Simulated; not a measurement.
**Geometry relaxation of SiN3H7 (part 2 of 2)**

SiN3H7; RKS PBE0/def2-SVP. The input holds or restrains some coordinates. It belongs to a series of runs on one base structure; here: pulled along the bonds that form and break, towards end B.

Geometry of the input (Å):
```
Si 0.0000  0.0000  0.0000
H  0.8198  0.0000  1.4434
N  1.9526  0.0000  0.5176
H  2.4509  -0.9180  0.3369
H  2.4539  0.9180  0.3453
N  -0.8572  1.4851  -0.6061
H  -1.8773  1.4300  -0.8888
H  -0.3367  2.4058  -0.6766
N  -0.8572  -1.4851  -0.6061
H  -1.3922  -2.1014  0.0704
H  -0.8219  -1.7344  -1.6357
```

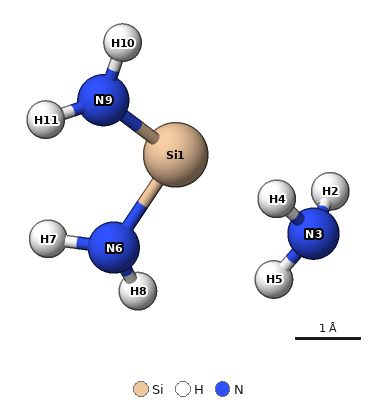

The geometry at step 10 of the log (ball-and-stick view, seen at a tilt; atoms are numbered from 1 in the order of the input).

## Trajectory as extended XYZ, continued
```
11
Properties=species:S:1:pos:R:3:forces:R:3 step=4 energy=-12444.27993
Si   -0.5121    0.0017   -0.1974    1.9485  -0.1489   6.6944
H     1.2588   -0.0008    1.5313    2.8852  -0.0022  -3.0411
N     2.1165    0.0019    0.7778   -0.8719   0.0019   1.3921
H     2.4530   -0.8903    0.3538   -0.6139   1.2288   0.7243
H     2.4603    0.8928    0.3630   -0.5070  -1.1486   0.7219
N    -0.8913    1.5278   -0.6780   -0.5652   1.0904  -2.3722
H    -1.8747    1.4656   -0.9047   -0.6392   1.2341  -0.6219
H    -0.3588    2.3932   -0.6794   -0.4648  -0.0186  -0.1203
N    -0.8978   -1.5301   -0.6645   -0.8113  -0.9030  -2.0701
H    -1.3772   -2.0985    0.0393    0.2659  -0.0888  -0.5288
H    -0.8420   -1.7632   -1.6409   -0.6263  -1.2452  -0.7783
11
Properties=species:S:1:pos:R:3:forces:R:3 step=5 energy=-12445.71840
Si   -0.6507   -0.0003   -0.0690    0.6013   0.1705   4.1469
H     1.4532   -0.0013    1.5388    0.0126   0.0079  -0.5237
N     2.2226    0.0024    0.8763    1.0690  -0.0254  -0.1933
H     2.4258   -0.8551    0.3622   -0.4187   0.4053   0.3080
H     2.4382    0.8607    0.3726   -0.3444  -0.3326   0.2927
N    -0.9040    1.5735   -0.7628   -0.3047  -2.0538  -1.4037
H    -1.9028    1.5329   -0.9483   -0.1426   1.2194  -0.5129
H    -0.3782    2.4252   -0.6910   -0.2093   0.4036   0.0132
N    -0.9259   -1.5834   -0.6963    0.3319   1.7952  -1.7123
H    -1.3849   -2.1525    0.0002   -0.0284  -0.5927  -0.2210
H    -0.8587   -1.8021   -1.6826   -0.5667  -0.9974  -0.1938
11
Properties=species:S:1:pos:R:3:forces:R:3 step=6 energy=-12446.66119
Si   -0.6974    0.0203    0.1188    0.0093  -0.3780   1.0541
H     1.5177   -0.0003    1.5963    0.7683   0.0235  -1.1271
N     2.2778    0.0035    0.8872   -0.1359  -0.0096   1.1003
H     2.4057   -0.8409    0.3532   -0.2936  -0.1274  -0.0475
H     2.4264    0.8515    0.3658   -0.2290   0.1638  -0.0317
N    -0.8967    1.5009   -0.8448    0.3289  -1.0789  -0.4214
H    -1.9042    1.5673   -0.9889    0.1155   0.6199  -0.4317
H    -0.4017    2.3906   -0.7003   -0.5967  -0.6070   0.1376
N    -0.9525   -1.5222   -0.7327   -0.0455   1.7022   0.6398
H    -1.3565   -2.1773   -0.0467    0.4338  -0.0222  -0.8228
H    -0.8839   -1.7934   -1.7076   -0.3550  -0.2862  -0.0496
11
Properties=species:S:1:pos:R:3:forces:R:3 step=7 energy=-12447.22258
Si   -0.7110    0.0217    0.3083   -0.2652   0.1245  -1.1722
H     1.6067    0.0135    1.6597    0.4821   0.0239  -0.9225
N     2.3100    0.0078    0.9022    0.1588  -0.2671   0.3209
H     2.2834   -0.8273    0.3120   -0.2753   0.3614   0.3477
H     2.3463    0.8534    0.3399   -0.2725  -0.0898   0.1761
N    -0.8321    1.3536   -0.9107   -0.0489  -0.1526   0.6470
H    -1.8257    1.5000   -1.1452    0.5197  -0.0485  -0.2431
H    -0.4416    2.2663   -0.6359   -0.3232  -0.4699   0.0148
N    -1.0045   -1.3696   -0.7272   -0.2389  -0.6682   1.9984
H    -1.2052   -2.1874   -0.0912    0.3445   0.8490  -1.2675
H    -0.9916   -1.6319   -1.7116   -0.0811   0.3372   0.1003
11
Properties=species:S:1:pos:R:3:forces:R:3 step=8 energy=-12447.43156
Si   -0.6006    0.0100    0.3010   -0.5006   0.2771  -0.4547
H     1.6584    0.0288    1.6930    0.7068   0.0217  -1.0824
N     2.3624    0.0124    0.9220   -0.1372  -0.3141   0.5946
H     2.1878   -0.7938    0.3140   -0.0752   0.2691   0.3066
H     2.2977    0.8550    0.3571   -0.1625   0.0291   0.0987
N    -0.7927    1.3105   -0.8936   -0.4770   0.2863   0.2948
H    -1.7565    1.4034   -1.2616    0.7653  -0.1867  -0.0982
H    -0.4958    2.2465   -0.5981   -0.1336  -0.3435  -0.0101
N    -1.0330   -1.3391   -0.6951   -0.1228  -1.1074   0.5550
H    -1.1402   -2.2107   -0.1374    0.0932   0.6800  -0.7555
H    -1.1527   -1.5230   -1.7011    0.0436   0.3884   0.5511
11
Properties=species:S:1:pos:R:3:forces:R:3 step=9 energy=-12447.60687
Si   -0.6294    0.0102    0.3474   -0.2146   0.2332   0.1799
H     1.6937    0.0347    1.6620    0.1384   0.0035  -0.2583
N     2.3659    0.0115    0.8910    0.1823  -0.0686  -0.0411
H     2.1201   -0.7887    0.3012    0.0284   0.2405   0.1481
H     2.2310    0.8593    0.3365   -0.0366  -0.1867   0.0755
N    -0.7620    1.3070   -0.8268   -1.1973  -0.1101  -0.5553
H    -1.6412    1.3288   -1.4000    1.2660  -0.0309   0.3892
H    -0.5338    2.2539   -0.5375   -0.0850  -0.0424   0.0910
N    -1.0024   -1.3489   -0.6444   -0.1938  -0.0139  -0.5780
H    -1.1345   -2.2332   -0.1729   -0.0067  -0.2196   0.0156
H    -1.1726   -1.4347   -1.6561    0.1191   0.1950   0.5334
11
Properties=species:S:1:pos:R:3:forces:R:3 step=10 energy=-12447.68704
Si   -0.6462    0.0493    0.3977   -0.2882   0.1568  -0.0144
H     1.7048   -0.0144    1.6550    0.3294   0.0570  -0.4195
N     2.3556    0.0195    0.8569   -0.1807   0.0697   0.0197
H     2.1986   -0.8447    0.3266    0.0107   0.3354   0.0871
H     2.0514    0.8068    0.2660    0.1428  -0.4468   0.2277
N    -0.7328    1.3157   -0.8126   -0.8644   0.1367  -0.2452
H    -1.5133    1.2662   -1.4989    0.9120   0.0674   0.3631
H    -0.6328    2.2802   -0.4909   -0.0594  -0.2420  -0.0744
N    -1.0474   -1.2970   -0.6040    0.0379  -0.3661  -0.1543
H    -1.0405   -2.2200   -0.1764   -0.0987   0.0862  -0.1004
H    -1.1626   -1.3617   -1.6192    0.0586   0.1459   0.3107
11
Properties=species:S:1:pos:R:3:forces:R:3 step=11 energy=-12447.76222
Si   -0.6809    0.0389    0.4573   -0.3030   0.1421  -0.1457
H     1.7029    0.0149    1.6331    0.4705   0.0083  -0.6259
N     2.3298    0.0182    0.8076   -0.2006  -0.0327   0.5349
H     2.1186   -0.8296    0.2811   -0.0184   0.0655   0.0217
H     2.0417    0.8055    0.2277   -0.0083  -0.0426  -0.0062
N    -0.7200    1.3152   -0.7423   -0.9421  -0.1127  -0.7232
H    -1.3433    1.2203   -1.5819    0.9764   0.1881   0.9106
H    -0.6984    2.2850   -0.4293   -0.0168  -0.1878  -0.0745
N    -1.0063   -1.3054   -0.5835   -0.0030  -0.1810   0.0088
H    -1.0887   -2.2315   -0.1716   -0.0096   0.0925  -0.1153
H    -1.1208   -1.3315   -1.5979    0.0548   0.0603   0.2149
11
Properties=species:S:1:pos:R:3:forces:R:3 step=12 energy=-12447.82548
Si   -0.7437    0.0403    0.5112   -0.2094   0.1150  -0.1351
H     1.6858    0.0291    1.5960    0.4488   0.0093  -0.6283
N     2.2776    0.0187    0.7451   -0.1674  -0.0212   0.6305
H     2.0487   -0.8383    0.2445   -0.0423   0.0351  -0.0217
H     1.9701    0.7966    0.1642   -0.0506  -0.0320  -0.0254
N    -0.7090    1.3182   -0.6795   -0.6954  -0.1874  -0.8799
H    -1.1573    1.2059   -1.6184    0.6790   0.2075   1.0024
H    -0.7367    2.2901   -0.3817    0.0075  -0.1090  -0.0402
N    -0.9727   -1.3070   -0.5529   -0.0095  -0.0375  -0.0213
H    -1.0819   -2.2344   -0.1582   -0.0042  -0.0195  -0.0462
H    -1.0461   -1.3192   -1.5700    0.0436   0.0397   0.1652
11
Properties=species:S:1:pos:R:3:forces:R:3 step=13 energy=-12447.88641
Si   -0.8050    0.0409    0.5579   -0.1968   0.0505  -0.1102
H     1.6649    0.0710    1.5493    0.4333  -0.0342  -0.5906
N     2.2183    0.0163    0.6743   -0.2362   0.0249   0.5408
H     1.9330   -0.8494    0.2173   -0.0034   0.0208   0.0181
H     1.8770    0.7716    0.0798   -0.0097  -0.0299   0.0264
N    -0.7194    1.3140   -0.6256   -0.2063  -0.0733  -0.2975
H    -0.9576    1.2176   -1.6186    0.1899   0.0688   0.3743
H    -0.7398    2.2847   -0.3330    0.0016  -0.0051  -0.0141
N    -0.9511   -1.3105   -0.5157    0.0416  -0.0508  -0.0339
H    -1.0477   -2.2515   -0.1517   -0.0119   0.0092   0.0056
H    -0.9378   -1.3047   -1.5336   -0.0021   0.0190   0.0812
11
Properties=species:S:1:pos:R:3:forces:R:3 step=14 energy=-12447.89916
Si   -0.8207    0.0466    0.5677   -0.2832   0.0287  -0.0171
H     1.6636    0.0666    1.5251    0.4422  -0.0421  -0.5649
N     2.2016    0.0080    0.6404   -0.2762   0.0399   0.5724
H     1.8994   -0.8577    0.1950    0.0020  -0.0021  -0.0043
H     1.8390    0.7605    0.0553    0.0126  -0.0036   0.0054
N    -0.7520    1.3237   -0.6055   -0.0131  -0.0174  -0.1890
H    -0.7582    1.2315   -1.6224   -0.0224   0.0375   0.2166
H    -0.8378    2.2919   -0.3161    0.0637  -0.0236  -0.0152
N    -0.9192   -1.3155   -0.4969    0.0487  -0.0011  -0.0291
H    -1.0294   -2.2534   -0.1293    0.0222   0.0025  -0.0018
H    -0.9518   -1.3024   -1.5131    0.0034  -0.0188   0.0270
11
Properties=species:S:1:pos:R:3:forces:R:3 step=15 energy=-12447.90087
Si   -0.8662    0.0640    0.5698   -0.1057   0.0038  -0.0640
H     1.6298    0.0364    1.5005    0.4538  -0.0349  -0.5231
N     2.1561   -0.0159    0.6082   -0.3042   0.0340   0.5731
H     1.7975   -0.8504    0.1444    0.0262  -0.0231  -0.0031
H     1.8003    0.7627    0.0535    0.0358   0.0175  -0.0026
N    -0.7342    1.3352   -0.6042   -0.0928  -0.0707   0.0582
H    -0.7506    1.2551   -1.6170    0.0318   0.0179   0.0008
H    -0.7926    2.2989   -0.2979   -0.0005   0.0559  -0.0449
N    -0.8524   -1.3169   -0.4788   -0.0715   0.0854   0.0538
H    -0.9727   -2.2418   -0.0840   -0.0135  -0.0552  -0.0413
H    -0.8803   -1.3272   -1.4942    0.0406  -0.0307  -0.0069
```

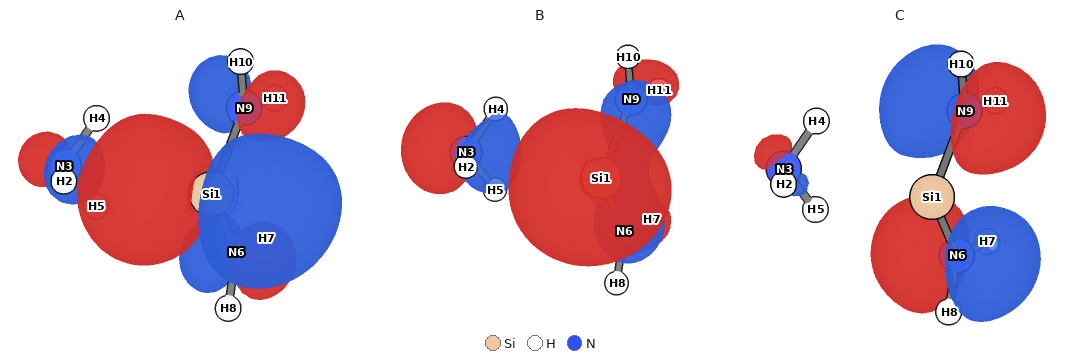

Three frontier orbitals at ±0.1 Å⁻³ᐟ² (blue and red are the two phases). C is the HOMO−1 (−7.24 eV). B is the HOMO (−6.16 eV). By Hirshfeld shares it lies mainly on Si1 (65 %) and N3 (15 %). A is the LUMO (−0.07 eV). It lies mainly on Si1 (65 %), N9 (10 %) and N6 (10 %). The HOMO–LUMO gap is 6.09 eV between the orbital energies.

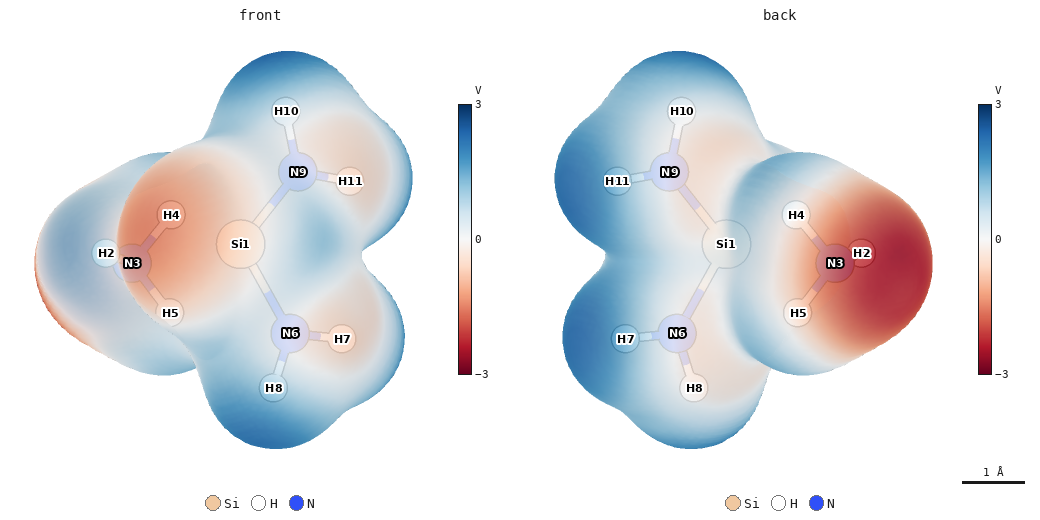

The molecular electrostatic potential painted on the density surface at 0.004 e/bohr³, seen at a tilt and from behind; red is negative and blue positive. A positive charge is drawn to the negative regions and a negative charge to the positive ones.

## Key numbers

- outcome: converged under the restraints of the input
- total energy: −12447.9009 eV
- mean-field energy: −12447.9009 eV
- largest force (length of the vector) at the end, held atoms and coordinates included: 0.693 eV/Å
- wall time: 31 s (CPU time 60 s)
- peak memory: 0.18 GiB

Hardware: 2 threads of Arm Neoverse V2. The host was shared, and the program was a development build.
